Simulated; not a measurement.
# Energy of AcBr₃ along an even scaling of the cell

System: AcBr₃ (4 atoms in the cell).
Method: DFT PBE, scalar-relativistic, plane waves, PAW, no spin polarisation.

The 9 runs differ only in the geometry, by an even scaling of the cell at fixed fractional positions. The structure was built on a prototype by a generator; it need not be a known phase.

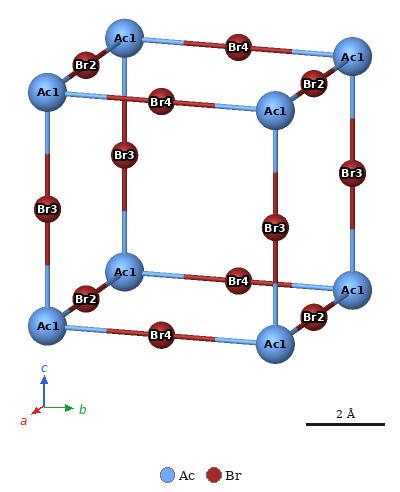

Figure 1. The structure of run 5 (ball-and-stick view of the cell of the calculation, seen slightly off an axis; atoms are numbered from 1 in the order of the input).

**Input of run 5**
```yaml
crystal:
  lattice:
    - [6.2090494729, 0.0, 0.0]
    - [0.0, 6.2090494729, 0.0]
    - [0.0, 0.0, 6.2090494729]
  atoms:
    - { symbol: Ac, position: [0.0, 0.0, 0.0] }
    - { symbol: Br, position: [0.5, 0.0, 0.0] }
    - { symbol: Br, position: [0.0, 0.0, 0.5] }
    - { symbol: Br, position: [0.0, 0.5, 0.0] }
basis:
  ecutwfc: 600
  ecutrho_ratio: 5
kpoints:
  mp_grid: { grid: [6, 6, 6] }
hamiltonian:
  xc: pbe
scf:
  occupations: { method: gaussian, width: 0.05 }
output:
  forces: true
  stress: true
  eigenvalues: true
```

Run 3 differs from it as follows:
```diff
-    - [6.2090494729, 0.0, 0.0]
-    - [0.0, 6.2090494729, 0.0]
-    - [0.0, 0.0, 6.2090494729]
+    - [6.1504700422, 0.0, 0.0]
+    - [0.0, 6.1504700422, 0.0]
+    - [0.0, 0.0, 6.1504700422]
```

**Results, with one run withheld**

```csv
run,volume per atom (Å³),"free energy per atom, from the lowest run given (meV)",pressure (GPa),gap on the mesh (eV)
1,56.555,0.00,−0.25,4.13
2,57.047,1.04,−0.43,4.12
3,58.165,?,?,?
4,59.532,14.24,−1.24,4.06
5,59.843,16.74,−1.33,4.06
6,61.521,32.92,−1.75,4.02
7,62.665,46.36,−2.01,3.99
8,65.963,94.03,−2.59,3.90
9,67.202,114.75,−2.76,3.86
```

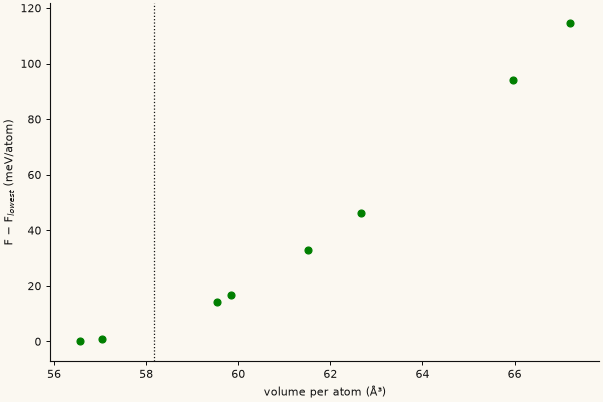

Figure 2. Free energy per atom of the runs given; the dotted line marks run 3.

What should run 3 give?

A cubic polynomial in V^(−2/3) (the Birch–Murnaghan form), fitted to the 8 runs given, misses them by at most 0.01 meV per atom. With x = V^(−2/3) − 0.06445 Å⁻², it reads F = 28.624 − 14713 x + 1.826e+06 x² + 8.4142e+06 x³ (meV per atom). At run 3 it gives 5.43 meV per atom, and the run itself gives 5.43. The slope of the fit gives a pressure −dF/dV of −0.82 GPa there, and the run prints −0.82 GPa. The fit has no minimum inside this range. The gap on the mesh goes, without turning, from 4.13 eV in run 1 to 3.86 eV in run 9; run 3 has 4.09 eV. These are gaps of this functional on this mesh, which can miss the band edges; they aren't the measured gap.

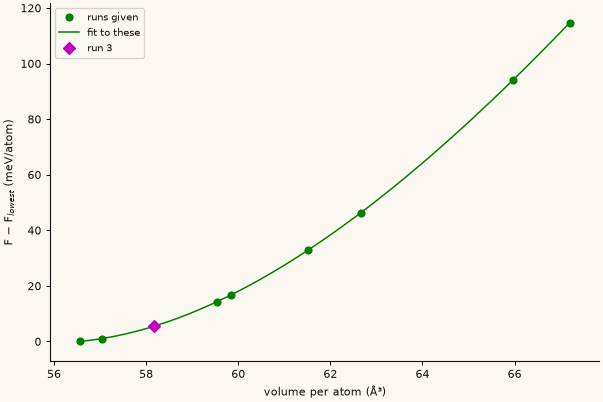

Figure 3. The fit and the withheld run.

**Output, shortened to warnings, some set-up lines, iterations and results (run 3)**
```
Basis set: ecut = 600 eV, 7809 PW (Γ), exchange–correlation on 120×120×120 points (8 copies of the dense FFT grid, shifted against one another)
Symmetry: 48 space group operations
k-points: 20 of 216
Initial density: superposition of atomic densities (chi_scale 0.1, normalization cell, long waves kept (reshape's long-wave potential 0.01 eV rms))
[...]
SCF iter   1: F=—  HF=-24394.468485 eV  |F-HF|=—  |Δ(HF+E_count)|=         —  Δρ=3.70e-2  dr2=8.33e0  ethr=3.10e-3  ⟨swp⟩=15.2  Hψ=3899  notcnv=0
SCF iter   2: F=—  HF=-24392.251007 eV  |F-HF|=—  |Δ(HF+E_count)|=    2.22e0  Δρ=1.08e-2  dr2=5.95e-1  ethr=3.10e-3  ⟨swp⟩=5.7  Hψ=1716  notcnv=0  defer=18
SCF iter   3: F=—  HF=-24392.069500 eV  |F-HF|=—  |Δ(HF+E_count)|=   1.82e-1  Δρ=4.96e-3  dr2=1.32e-1  ethr=1.42e-3  ⟨swp⟩=5.5  Hψ=1066  notcnv=0  defer=18
SCF iter   4: F=—  HF=-24392.037881 eV  |F-HF|=—  |Δ(HF+E_count)|=   3.16e-2  Δρ=1.05e-3  dr2=5.84e-3  ethr=3.14e-4  ⟨swp⟩=5.0  Hψ=1149  notcnv=0  defer=19
SCF iter   5: F=—  HF=-24392.038951 eV  |F-HF|=—  |Δ(HF+E_count)|=   1.07e-3  Δρ=2.91e-4  dr2=4.98e-4  ethr=1.39e-5  ⟨swp⟩=2.0  Hψ=774  notcnv=0  defer=19
SCF iter   6: F=—  HF=-24392.039170 eV  |F-HF|=—  |Δ(HF+E_count)|=   2.19e-4  Δρ=1.04e-4  dr2=7.19e-5  ethr=1.19e-6  ⟨swp⟩=2.5  Hψ=881  notcnv=0  defer=19
SCF iter   7: F=—  HF=-24392.038900 eV  |F-HF|=—  |Δ(HF+E_count)|=   2.70e-4  Δρ=2.66e-5  dr2=3.69e-6  ethr=1.71e-7  ⟨swp⟩=2.0  Hψ=694  notcnv=0  defer=19
SCF iter   8: F=-24392.038887 eV  HF=-24392.038888 eV  |F-HF|=4.58e-7  |Δ(HF+E_count)|=   1.20e-5  Δρ=3.47e-6  dr2=4.41e-8  ethr=2.38e-10  ⟨swp⟩=16.9  Hψ=4376  notcnv=0
SCF 1 converged in 8 iterations: F = -24392.038887 eV  dr2 = 4.41e-8
SCF converged after 8 iterations
Free energy (F): -24392.038887 eV
Harris-Foulkes:  -24392.038888 eV  (|F-HF|=4.58e-7)
Internal energy: -24392.038887 eV  (E = F + TS)
E sigma→0 (E₀):  -24392.038887 eV
Fermi energy:    1.718539 eV
--- Per-component energies (eV) ---
  E_band       = -985.656085
  E_kinetic    = 794.366760
  E_local      = -6329.533806  (includes V_loc(G=0)·N_el)
  E_nonlocal   = 841.121916
  E_hartree    = 2355.994092
  E_xc         = -1410.875670
  E_vxc        = -532.090770  (∫ρ·V_xc dr)
  E_paw        = -18390.613188  (= ΣΔE_a)
  E_vpaw       = -471.502643  (= ΣTr[D̂ρ^β])
  E_aug_tail   = 0.000659  (compensation charges beyond the density's cutoff)
  E_ewald      = -2252.499649
  E_smearing   = -0.000000  (= −TS)
  E_closure    = 0.000000  (closes the sum)
  Σ components = -24392.038887   (vs F -24392.038887, Δ=0.00e0)
--- Forces (eV/Å), atoms counted from 1 ---
  atom   1  Ac     0.00000000    -0.00000000    -0.00000000
  atom   2  Br     0.00000000    -0.00000000     0.00000000
  atom   3  Br     0.00000000     0.00000000     0.00000000
  atom   4  Br     0.00000000     0.00000000    -0.00000000
  max |Σ_I F_I| component: 2.66e-30 eV/Å
--- Stress (GPa, compression-positive) ---
       -0.819163       0.000000       0.000000
        0.000000      -0.819163       0.000000
       -0.000000       0.000000      -0.819163
  P = ⅓ Tr σ = -0.8192 GPa (-8.192 kbar)
```

Notes: Spin–orbit coupling is left out, which matters for Ac.

Timing: 9 timed runs behind this (PBE single point; inputs of 4 atoms) took 15 to 20 s of wall time each (median 17 s), on 2 threads (processor not recorded). The program was a development build.
